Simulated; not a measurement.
# PtSe2/PtSe2 (1T bilayer): band edges against the vacuum level

How far do hybrids and GW move each band edge of PtSe2/PtSe2 (1T bilayer) on an absolute scale?

Calculated with an electronic-structure code; density functionals and G0W0, plane waves, PAW, Coulomb interaction cut off across the vacuum.

**1. Starting point**

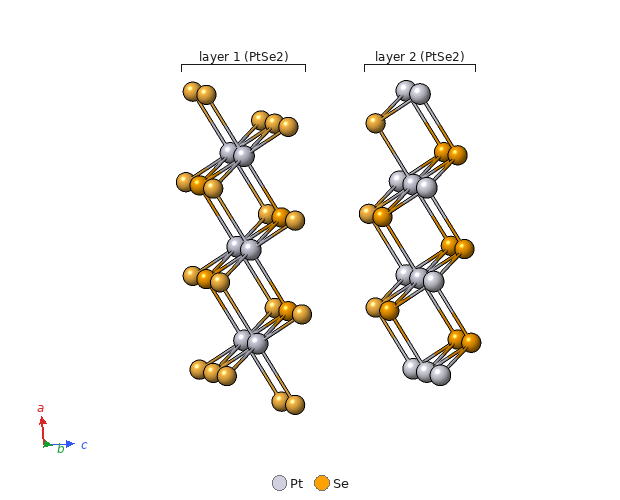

The cell as given, from the side, with the c axis across the page (platinum light grey, selenium orange). 2×1×1 cells are drawn. Some periodic images of atoms are drawn too.

The cell holds 6 atoms: 2 Pt and 4 Se. Cell: a = 3.710 Å, b = 3.710 Å, c = 40.900 Å, α = 90.0°, β = 90.0°, γ = 120.0°. Regions: layer 1 (PtSe2), 3 atoms (1 Pt and 2 Se); layer 2 (PtSe2), 3 atoms (1 Pt and 2 Se). Vacuum lies along c.

Coordinates:

```cif
data_structure
_symmetry_space_group_name_H-M 'P 1'
_symmetry_Int_Tables_number 1
_cell_length_a 3.7100
_cell_length_b 3.7100
_cell_length_c 40.9000
_cell_angle_alpha 90.000
_cell_angle_beta 90.000
_cell_angle_gamma 120.000
_cell_volume 487.52
loop_
_atom_site_label
_atom_site_type_symbol
_atom_site_fract_x
_atom_site_fract_y
_atom_site_fract_z
_atom_site_occupancy
Pt1 Pt 0.00000 0.00000 0.42439 1
Se2 Se 0.33333 0.66667 0.45663 1
Se3 Se 0.66667 0.33333 0.39205 1
Pt4 Pt 0.66667 0.33333 0.57561 1
Se5 Se 0.00000 0.00000 0.60795 1
Se6 Se 0.33333 0.66667 0.54337 1
```

The structure was relaxed with PBE-D3(BJ). The runs that relaxed it are not among those shown. Spin-orbit coupling is left out unless a step names it. The default PAW set here is soft_2. Its files were made with PBE. The Coulomb interaction is cut off across the vacuum.

**2. PBE, 6×6×1 mesh**

The cheap functional maps the bands first; the places of the edges decide which points the dearer methods must see.

This step: DFT, PBE, plane waves, PAW.

The input, input.yaml:

```yaml
crystal:
  lattice:
    - [3.7099653742, 0.0, 0.0]
    - [-1.8549826871, 3.2129242612, 0.0]
    - [0.0, 0.0, 40.9]
  atoms:
    - { symbol: Pt, position: [0.0, 0.0, 0.4243874778] }
    - { symbol: Se, position: [0.3333333333, 0.6666666667, 0.4566293747] }
    - { symbol: Se, position: [0.6666666667, 0.3333333333, 0.3920469516] }
    - { symbol: Pt, position: [0.6666666667, 0.3333333333, 0.5756125222] }
    - { symbol: Se, position: [0.0, 0.0, 0.6079530484] }
    - { symbol: Se, position: [0.3333333333, 0.6666666667, 0.5433706253] }
  periodic: [true, true, false]
kpoints:
  mp_grid: { grid: [6, 6, 1] }
  band_path:
    path:
      - [0, 0, 0]
      - [0.5, 0, 0]
      - [0.3333333333333, 0.3333333333333, 0]
      - [0, 0, 0]
    npoints: 10
hamiltonian:
  xc: pbe
scf:
  occupations: { method: fermi_dirac, width: 0.02 }
  n_extra_bands: 6
output:
  eigenvalues: true
  write_density: true
  write_potential: true
  elf: true
  volumetric_format: npy
```

Started as:

```
> dft run input.yaml --threads 8 --pin off --max-ram 17510MiB --backend cpu --events-out ev --progress --plain --runs-dir out
```

Numbers of over 12 decimals in the logs are rounded to 6 here.

What it wrote:

```text
scf.n_extra_bands = 6 over 50 filled bands (N_el = 100.0): the run solves 56 bands
Engine: dft, aarch64-unknown-linux-gnu
Pseudopotentials: kind: paw
Pseudopotential: Pt, paw, valence charge 18, recommended cutoff 420 eV (normal), Pt.paw
Pseudopotential: Se, paw, valence charge 16, recommended cutoff 420 eV (normal), Se.paw
Functional definition: PBE
  parameter kappa = 0.804
  parameter beta = 0.066725
  exchange = pbe_x(kappa = kappa, mu = beta*pi^2/3)
  correlation = pbe_c(beta = beta)
Crystal: 6 atoms, lattice volume = 487.521 Å³
Basis set: ecut = 420 eV, 9557 PW (Γ)
Bands: 56, of which v1, the nominal top of the filled ones, is band 50 counted from 1 (49 counted from 0)
Symmetry: 12 space group operations
Space group: P-3m1 (ITA 164), of the structure as read, at distance tolerance 7.9e-5 Å
k-points: 7 of 36
Non-local potential: Pt, projectors of the file, l = 0: 3, l = 1: 2, l = 2: 2, l = 3: 1
Non-local potential: Se, projectors of the file, l = 0: 2, l = 1: 2, l = 2: 3, l = 3: 1
PAW form: soft (Blöchl's): semilocal exchange-correlation on the pseudo side does not see the compensation charge
PAW one-centre angular grid: Pt, 590 points (default); XC on 64 Gauss nodes
PAW one-centre angular grid: Se, 590 points (default); XC on 64 Gauss nodes
Initial density: superposition of atomic densities (neutral atoms: chi_scale 0, normalization atom), corrected by the library's trained network
Initial wavefunctions: pseudopotential atomic-orbital guess
Functional: x = pbe(κ = 0.804, μ = 0.219515), c = pbe(β = 0.066725)
SCF iter   1: F=—  HF=-46924.672219 eV  |F-HF|=—  |Δ(HF+E_count)|=         —  Δρ=1.59e-3  dr2=4.21e-2  ethr=1.77e-3  ⟨swp⟩=12.3  Hψ=2062  notcnv=0
preconditioner: auto → Resta (q_TF=auto, 2.095 Å⁻¹)  ε∞=3.0  [insulator: Δε(μ)=1.205 eV  Ē_g=7.962 eV  σ=0.020 eV  W_gap=1.00  n_scr=80 (ndim 8)  ℏωp=11.2 eV  f_vac=0.709  D(μ)=0.00/eV (n_scr^D=0)  ε∞_Penn≈3.0  vacuum switching on, ρ_ref=4.6e-3 e/Å³]
SCF iter   2: F=—  HF=-46924.662746 eV  |F-HF|=—  |Δ(HF+E_count)|=   9.47e-3  Δρ=1.48e-3  dr2=7.15e-2  ethr=4.21e-5  ⟨swp⟩=4.0  Hψ=1013  notcnv=0  defer=14
SCF iter   3: F=—  HF=-46924.657463 eV  |F-HF|=—  |Δ(HF+E_count)|=   5.28e-3  Δρ=5.15e-4  dr2=3.87e-3  ethr=4.21e-5  ⟨swp⟩=2.7  Hψ=515  notcnv=0  defer=14
SCF iter   4: F=—  HF=-46924.657775 eV  |F-HF|=—  |Δ(HF+E_count)|=   3.12e-4  Δρ=4.16e-4  dr2=1.32e-3  ethr=3.87e-6  ⟨swp⟩=3.0  Hψ=660  notcnv=0  defer=14
SCF iter   5: F=—  HF=-46924.657654 eV  |F-HF|=—  |Δ(HF+E_count)|=   1.21e-4  Δρ=7.48e-5  dr2=2.77e-5  ethr=1.32e-6  ⟨swp⟩=3.0  Hψ=572  notcnv=0  defer=14
SCF iter   6: F=—  HF=-46924.657926 eV  |F-HF|=—  |Δ(HF+E_count)|=   2.72e-4  Δρ=3.03e-5  dr2=5.34e-6  ethr=2.77e-8  ⟨swp⟩=3.0  Hψ=849  notcnv=0  defer=14
SCF iter   7: F=—  HF=-46924.657934 eV  |F-HF|=—  |Δ(HF+E_count)|=   7.78e-6  Δρ=9.74e-6  dr2=8.39e-7  ethr=5.34e-9  ⟨swp⟩=3.0  Hψ=686  notcnv=0  defer=14
SCF iter   8: F=-46924.657935 eV  HF=-46924.657935 eV  |F-HF|=1.37e-7  |Δ(HF+E_count)|=   1.08e-6  Δρ=3.26e-6  dr2=4.31e-8  ethr=1.00e-10  ⟨swp⟩=12.6  Hψ=1755  notcnv=0
SCF 1 converged in 8 iterations: F = -46924.657935 eV  dr2 = 4.31e-8
[...]
NSCF: frozen V_eff on 31 k-points
WARN: The output density's exchange-correlation potential varies sharply where the density is thin. Do not read a vacuum level from v_tot or v_xc, or from such a field of the output density. On a cell that repeats whose density bears no net charge and no dipole along the vacuum's axis use v_es (v_loc + v_h of the components); under efield.dipole_correction with no amplitude use v_es + v_field, which holds any externa [...]
SCF converged after 8 iterations
Free energy (F): -46924.657935 eV
Harris-Foulkes:  -46924.657935 eV  (|F-HF|=1.37e-7)
Internal energy: -46924.657935 eV  (E = F + TS)
E sigma→0 (E₀):  -46924.657935 eV
Fermi energy:    -4.734807 eV
--- Per-component energies (eV) ---
  E_band       = -3695.743613
  E_kinetic    = 1747.304597
  E_local      = -504120.400277  (includes V_loc(G=0)·N_el)
  E_nonlocal   = -1981.854395
  E_hartree    = 250681.393921
  E_xc         = -939.956895
  E_vxc        = -997.764343  (∫ρ·V_xc dr)
  E_paw        = -26555.343682  (= ΣΔE_a)
  E_vpaw       = 294.175700  (= ΣTr[D̂ρ^β])
  E_aug_tail   = -0.001967  (compensation charges beyond the density's cutoff)
  E_ewald      = 234244.200763
  E_smearing   = -0.000000  (= −TS)
  E_closure    = -0.000000  (closes the sum)
  Σ components = -46924.657935   (vs F -46924.657935, Δ=0.00e0)
--- Band table (eV; the first three rows and the last of 7) ---
  k-point 0: bands = [... 46 lower, -5.7248, -5.7248, -5.6526, -5.6526, -2.7693, -2.7693, -2.6558, -2.6558, ... 2 higher]
  k-point 1: bands = [... 46 lower, -5.8771, -5.7883, -5.7209, -5.3333, -4.1333, -3.9048, -3.0917, -2.9753, ... 2 higher]
  k-point 2: bands = [... 46 lower, -6.5460, -6.4921, -6.4707, -6.0700, -4.0864, -3.5731, -3.1548, -3.0170, ... 2 higher]
  k-point 6: bands = [... 46 lower, -6.8711, -6.6570, -6.6570, -6.4404, -4.0784, -3.9093, -3.9093, -3.6641, ... 2 higher]
```

Run time: 4.1 s. Hardware: 8 threads of Arm Neoverse V2, shared host; peak memory 1.5 GiB; 31 s of CPU time.

The column dr2 measures how far the density is from self-consistency, as an energy; F and HF (Harris–Foulkes) agree once it is small.

Numbers from this step:

```
filled bands                    : 50
gap                             : 0.8392 eV
valence top at                  : k = (0.100, 0.100, 0.000)
conduction bottom at            : k = (0.250, 0.000, 0.000)
least direct gap                : 1.024 eV
cell height                     : 40.9 Å
thickness between outer atoms   : 8.831 Å
ionisation potential (top face) : 5.305 eV
electron affinity (top face)    : 4.465 eV
```

The gap is indirect, with the least direct gap 0.18 eV higher.

The planar mean of the electrostatic potential energy by height above the sheet's middle:

| height above the sheet's middle (Å) | planar mean of the electrostatic potential energy (eV) |
| --- | --- |
| -10 | -1.0e-4 |
| -8 | -0.00187 |
| -6 | -0.432 |
| -4 | -10.6 |
| -2 | -9.43 |
| 0 | -0.572 |
| 2 | -9.43 |
| 4 | -10.6 |
| 6 | -0.432 |
| 8 | -0.00187 |
| 10 | -1.0e-4 |

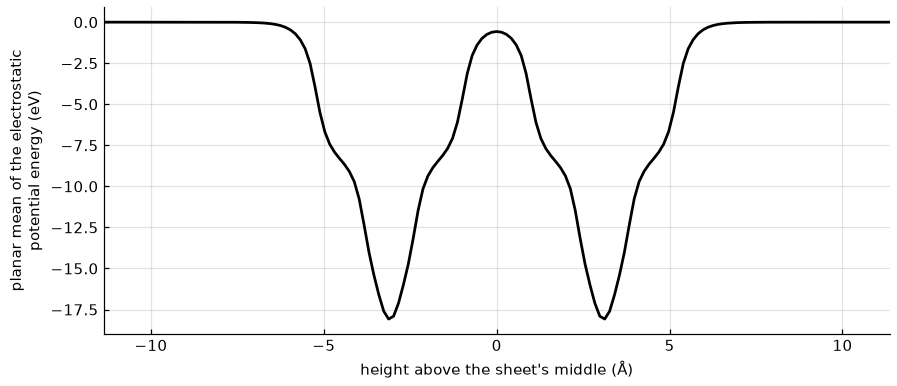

Planar mean of the electrostatic potential energy against height above the sheet's middle.

**3. HSE06, 6×6×1 mesh**

HSE06 mixes in a quarter of exact exchange at short range. Exchange couples all pairs of k points, which makes a full band path dear, so levels are read on the mesh and at chosen points.

This step: DFT, HSE06, plane waves, PAW.

Changes to input.yaml since step 2:

```diff
@@ -17,11 +17,13 @@
     path:
-      - [0, 0, 0]
-      - [0.5, 0, 0]
-      - [0.3333333333333, 0.3333333333333, 0]
-      - [0, 0, 0]
-    npoints: 10
+      - [0.0, 0.0, 0.0]
+      - [0.5, 0.0, 0.0]
+      - [0.3333333333, 0.3333333333, 0.0]
+      - [0.1, 0.1, 0.0]
+      - [0.25, 0.0, 0.0]
+      - [0.2, 0.0, 0.0]
+    npoints: 1
 hamiltonian:
-  xc: pbe
+  xc: hse06
 scf:
-  occupations: { method: fermi_dirac, width: 0.02 }
+  occupations: { method: fixed }
   n_extra_bands: 6
```

What it wrote:

```text
[...]
davidson cushion auto → on  (no smearing: the cushion is to keep the highest requested band from converging to the state above it; pin scf.eigensolver.cushion to override)
Crystal: 6 atoms, lattice volume = 487.521 Å³
Basis set: ecut = 420 eV, 9557 PW (Γ)
Bands: 56, of which v1, the nominal top of the filled ones, is band 50 counted from 1 (49 counted from 0)
[... 1 set-up line left out ...]
[...]
k-points: 7 of 36
[...]
SCF iter   1: F=—  HF=-46924.672944 eV  |F-HF|=—  |Δ(HF+E_count)|=         —  Δρ=2.77e-3  dr2=7.28e-2  ethr=1.77e-3  ⟨swp⟩=11.3  Hψ=1726  notcnv=0
[...]
SCF iter   5: F=-46924.666836 eV  HF=-46924.666696 eV  |F-HF|=1.40e-4  |Δ(HF+E_count)|=   2.07e-4  Δρ=1.97e-4  dr2=9.55e-5  ethr=2.54e-6  ⟨swp⟩=3.4  Hψ=895  notcnv=0  defer=4
SCF 1 stopped early in 5 iterations: F = -46924.666836 eV  dr2 = 9.55e-5
[...]
NSCF: frozen V_eff on 6 k-points
[...]
hybrid SCF converged: 2 outer / 11 inner (+5 warm-up), last move |dexx| = 7.12e-6 eV, tail = 2.47e-7 eV
Stability not checked: this state was not tested for a lower state beside it, because the functional holds exact exchange (a hybrid, or Hartree-Fock), whose exchange loop this test does not read (fock_operator; see scf.lower_state_search)
Free energy (F): -46935.140898 eV
Frozen-core exchange: fock
[...]
Internal energy: -46935.140898 eV  (E = F + TS)
E sigma→0 (E₀):  -46935.140898 eV
Fermi energy:    -5.808423 eV
[...]
--- Band table (eV; the first three rows and the last of 7) ---
  k-point 0: bands = [... 46 lower, -6.1854, -6.1854, -6.1077, -6.1077, -2.5829, -2.5829, -2.4588, -2.4588, ... 2 higher]
  k-point 1: bands = [... 46 lower, -6.5307, -6.3462, -6.2724, -5.8084, -4.0495, -3.7924, -2.8989, -2.7710, ... 2 higher]
  k-point 2: bands = [... 46 lower, -7.2587, -7.1970, -7.1409, -6.6922, -3.9639, -3.4300, -2.9507, -2.7976, ... 2 higher]
  k-point 6: bands = [... 46 lower, -7.8744, -7.6088, -7.6088, -7.3245, -3.9170, -3.7455, -3.7455, -3.4859, ... 2 higher]
  the weakly bound empty levels are not read free of the cell's end (exact_exchange)
```

Run time: 2.1 min. Hardware: 8 threads; peak memory 8.8 GiB; 15 min of CPU time.

Numbers from this step:

```
gap                             : 1.406 eV
valence top at                  : k = (0.100, 0.100, 0.000)
conduction bottom at            : k = (0.250, 0.000, 0.000)
least direct gap                : 1.582 eV
cell height                     : 40.9 Å
thickness between outer atoms   : 8.831 Å
ionisation potential (top face) : 5.784 eV
electron affinity (top face)    : 4.378 eV
exact-exchange fraction         : 0.25
```

The gap stands +0.57 eV against PBE.

**4. G0W0@PBE, 340 bands, 6×6×1 mesh**

G0W0 replaces the xc potential by the self-energy, built once from these orbitals. Only a window of levels is corrected, while the sums run over the empty bands that the input names.

This step: G0W0 on PBE, plane waves, PAW.

Changes to input.yaml since step 3:

```diff
@@ -15,21 +15,11 @@
   mp_grid: { grid: [6, 6, 1] }
-  band_path:
-    path:
-      - [0.0, 0.0, 0.0]
-      - [0.5, 0.0, 0.0]
-      - [0.3333333333, 0.3333333333, 0.0]
-      - [0.1, 0.1, 0.0]
-      - [0.25, 0.0, 0.0]
-      - [0.2, 0.0, 0.0]
-    npoints: 1
 hamiltonian:
-  xc: hse06
+  xc: pbe
 scf:
   occupations: { method: fixed }
-  n_extra_bands: 6
-output:
-  eigenvalues: true
-  write_density: true
-  write_potential: true
-  elf: true
-  volumetric_format: npy
+gw:
+  n_empty_bands: 290
+  ecut_chi: 41
+  qp_bands: [v2, c2]
+  qp_kpoints: band_edges
+  screening: { model: contour_deformation }
```

What it wrote:

```text
[...]
Crystal: 6 atoms, lattice volume = 487.521 Å³
Basis set: ecut = 420 eV, 9557 PW (Γ)
Bands: 60, of which v1, the nominal top of the filled ones, is band 50 counted from 1 (49 counted from 0)
[... 1 set-up line left out ...]
[...]
k-points: 7 of 36
[...]
1    52     -3.9050   -16.2136    -2.4171   -19.3090  0.7231    -3.2027    -3.2267  root
[...]
6    49     -6.6572   -25.2108     3.7420   -21.4471  0.6913    -6.6789    -6.6789  root
     6    50     -6.4406   -24.9028     3.4556   -21.4733  0.7000    -6.4146    -6.4146  root
     6    51     -4.0786   -16.3354    -2.6376   -19.6678  0.7201    -3.3607    -3.3839  root
     6    52     -3.9095   -15.7805    -2.7251   -19.1829  0.7170    -3.2085    -3.2322  root
[key lines of the parts left out:]
SCF converged after 8 iterations
Free energy (F): -46924.657935 eV
Fermi energy:    -5.333511 eV
```

It took 70 s on 8 threads; peak memory 4 GiB.

This step gave:

```
bands summed                                 : 340
plane waves in the screening matrix          : 253
G0W0 gap on the mesh                         : 1.771 eV
k of the valence top                         : 0, 0.1667, 0
k of the conduction bottom                   : 0, 0.1667, 0
starting gap on the mesh                     : 1.200 eV
least direct G0W0 gap on the computed points : 1.771 eV
```

The gap on the mesh goes from 1.20 eV to 1.77 eV, a correction of +0.57 eV. Between the two edge states, bare exchange in place of the xc potential would open the gap by 4.60 eV, and correlation takes back 4.03 eV. The start differs from the 0.84 eV found before because this mesh misses an edge.

**5. G0W0@PBE, 769 bands, 6×6×1 mesh**

Another rung: the empty bands reach about as high as the screening cutoff, so the two stay in balance.

Changes to input.yaml since step 4:

```diff
@@ -19,5 +19,6 @@
   occupations: { method: fixed }
+  convergence: { dr2_threshold: 1.0e-10 }
 gw:
-  n_empty_bands: 290
-  ecut_chi: 41
+  n_empty_bands: 719
+  ecut_chi: 75.0
   qp_bands: [v2, c2]
```

What it wrote:

```text
[...]
Crystal: 6 atoms, lattice volume = 487.521 Å³
Basis set: ecut = 420 eV, 9557 PW (Γ)
Bands: 60, of which v1, the nominal top of the filled ones, is band 50 counted from 1 (49 counted from 0)
[... 1 set-up line left out ...]
[...]
k-points: 7 of 36
[...]
2    52     -3.5732   -16.4287    -2.8465   -19.7041  0.7039    -3.1338    -3.1443  root
[...]
6    49     -6.6570   -25.2108     3.4968   -21.4471  0.6866    -6.9277    -6.9240  root
     6    50     -6.4405   -24.9028     3.1973   -21.4733  0.6949    -6.6752    -6.6727  root
     6    51     -4.0785   -16.3355    -2.8852   -19.6678  0.7154    -3.6231    -3.6314  root
     6    52     -3.9094   -15.7806    -2.9758   -19.1830  0.7123    -3.4748    -3.4829  root
[key lines of the parts left out:]
SCF converged after 11 iterations
Free energy (F): -46924.657935 eV
Fermi energy:    -5.333358 eV
```

Run time: 6.1 min. Hardware: 8 threads; peak memory 11 GiB; 47 min of CPU time.

Numbers from this step:

- bands summed: 769
- plane waves in the screening matrix: 747
- G0W0 gap on the mesh: 1.833 eV
- k of the valence top: 0, 0.1667, 0
- k of the conduction bottom: 0, 0.1667, 0
- starting gap on the mesh: 1.200 eV
- least direct G0W0 gap on the computed points: 1.833 eV

Against the run with 6×6×1 mesh, 290 empty bands, screening to 41 eV, the gap moves by +0.06 eV.

**6. Edges on one scale**

Energies in eV below the vacuum level of the top face. Times are wall times on 8 threads of Arm Neoverse V2, shared host, good to a factor of about two.

```csv
level,mesh,ionisation potential,electron affinity,difference,time
PBE,6×6×1,5.30,4.47,0.84,4.1 s
HSE06,6×6×1,5.78,4.38,1.41,2.1 min
"G0W0@PBE, 340 bands",6×6×1,5.27,3.49,1.77,70 s
"G0W0@PBE, 769 bands",6×6×1,5.57,3.74,1.83,6.1 min
```

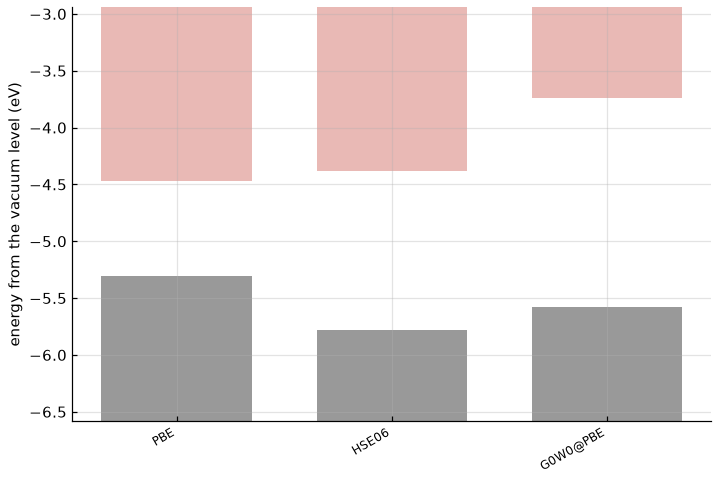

Valence (lower) and conduction (upper) bands against the vacuum level.

**7. What came out**

| Quantity | Value |
| --- | --- |
| PBE | IP 5.30 eV, EA 4.47 eV |
| HSE06 | IP 5.78 eV, EA 4.38 eV |
| G0W0@PBE, 769 bands (short of the band limit) | IP 5.57 eV, EA 3.74 eV |
| estimated G0W0 limit | IP 5.82 eV, EA 3.94 eV |
| known limits | not at the basis limit; coarse mesh for a sheet; no spin polarisation; d states lean on the start; no spin-orbit coupling |

**Reading.** From 340 to 769 bands the ionisation potential grows by +0.31 eV while the gap changes by +0.06 eV. A line in one over the bands estimates limits of 5.82 eV and 3.94 eV. The 6×6×1 mesh misses a band edge: over a band path and the mesh of a run apart the PBE gap is 0.84 eV, so the G0W0 gap over the zone may lie about 0.36 eV below its value on the mesh. Absolute G0W0 levels, the valence edge above all, usually converge more slowly with bands than the gap, and all values hold for this one mesh. The mesh in the plane is coarse for a sheet; gap and any exciton binding can still move on denser ones. The runs have no spin polarisation. For a closed low-spin shell that is the natural state; where a d or f shell is open it is a constraint, and the gap is then not the crystal's own. With d states at the gap, one-shot GW leans hard on its start. The many-body steps are scalar-relativistic: spin-orbit coupling is not in them.

[Paths, hosts, dates, memory and timing lines, banners, echoed tables and standing remarks are left out of the program output.]

[Logs are printed without paths, hosts, clocks, repeated set-up lines and the standing remarks that a program may print on its own settings, such as how far it seeks lower states.]

[Runs of the session that timed out or met a known fault of the program may be left out.]

[Cells called generated may have been cut or substituted from an entry of the Crystallography Open Database or the Materials Project.]

[Hosts, paths, dates, database ids (printed as entryN), source tags and the programs' standing remarks are cut or masked in the printed files.]
